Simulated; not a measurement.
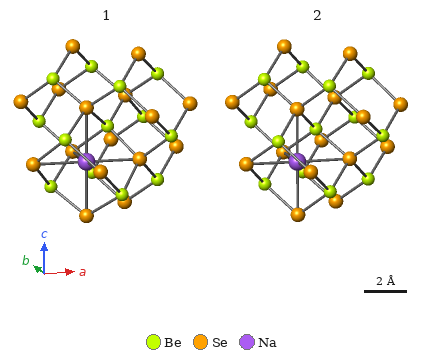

Two geometries of a defect cell of composition Be32Se32Na, drawn at one scale. One is the start of a relaxation, the other its converged end. The picture is a ball-and-stick view of the atoms within 5.0 Å of the atom that moves most (axes of the cell of the calculation (origin shifted)), seen slightly off an axis.

Computed with DFT, PBEsol, PAW, plane waves. Settings: plane-wave cutoff 420 eV; k-point mesh 1 × 1 × 1; mesh shifted by (0.25, 0.25, 0.25); collinear spin; atoms relaxed in a fixed cell; force threshold 0.03 eV/Å; at most 80 steps.

> Which one is relaxed?

Structure 1 is the relaxed one. The atoms of the start lie slightly off their symmetric places, so part of the fall in energy undoes that. The atom that moves furthest is a Be atom (0.22 Å along [3 2 2]). By element the largest moves are Be 0.22 Å, Se 0.15 Å, Na 0.03 Å. The cell stays as it was. Among the contacts that change: Be–Na 2.183 → 2.410 Å, Be–Na 2.224 → 2.414 Å, Be–Se 2.195 → 2.357 Å, Be–Se 2.172 → 2.305 Å. Bond angles that change, for instance: Be–Se–Be 107.8° → 115.7°, Be–Se–Be 107.7° → 114.9°, Be–Se–Be 108.8° → 115.8°. The energy falls by 1.347 eV per cell of the calculation in 6 geometry steps. The largest force component goes from 1.4 to 0.0082 eV/Å.

The run behind this (65 atoms in its input, 3 SCF iterations) took 6.9 s of wall time on one NVIDIA GB200 GPU, with 8 threads of Arm Neoverse V2. Launch command: `dft run in.yaml --threads 8 --pin off --max-ram 118750MiB --runs-dir r --events-out ev --progress --plain --backend cuda --devices 0, --max-vram 170GiB`. The host was shared, so the time is rough. The program was a development build.
